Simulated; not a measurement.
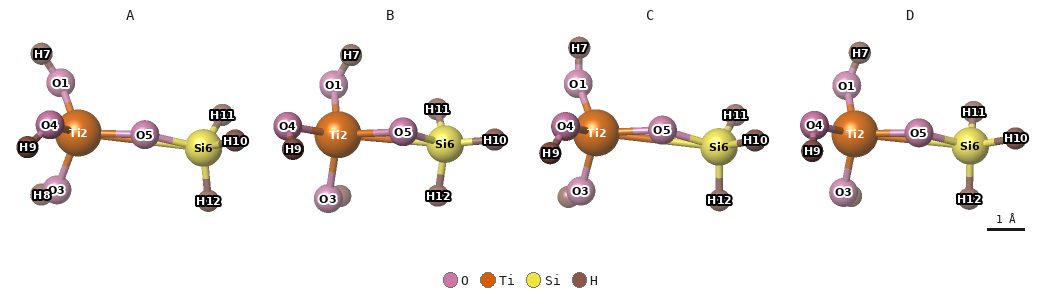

4 geometries from one relaxation of TiSiH$_{6}$O$_{4}$ (coarse preliminary run), in shuffled order. Style: ball-and-stick. Shown at a tilt.

The start comes from a force field.

Method: RKS PBE-D4/def2-SVP. (force threshold 0.03 eV/Å; at most 200 steps)

Order the frames from highest to lowest energy.

Answer. B, D, C, A. They are steps 0, 3, 10, 18, at +1.303 eV, +0.114 eV, +0.026 eV relative to the last. The energy falls by 1.303 eV in 16 accepted moves (18 points after the start). Largest force component: 3.3 eV/Å at the start, 0.018 eV/Å at the end. The line search rejected the trial steps at points 6, 17 of the run, counted from 0. The forces were under the threshold at step 15 (counted from 0), but the run went on from there. H7 moves most after the best rigid fit: 1.34 Å. Largest moves by element: H 1.34 Å, O 0.84 Å, Si 0.51 Å, Ti 0.15 Å. Some distances before and after: Ti2–Si6 2.939 → 3.425 Å, Ti2–O5 1.973 → 1.815 Å, O1–Ti2 1.959 → 1.801 Å, Ti2–O3 1.937 → 1.800 Å. Bond angles that change, for instance: Ti2–O5–Si6 106.1° → 159.0°, Ti2–O1–H7 101.4° → 127.2°, Ti2–O3–H8 107.5° → 127.7°. Among other motions, torsion angles change about O1–Ti2 by about 70°, Ti2–O4 by about 70°, Ti2–O3 by about 30°. The run took 25 s on 4 threads of Intel Xeon 6975P-C, on a shared host.
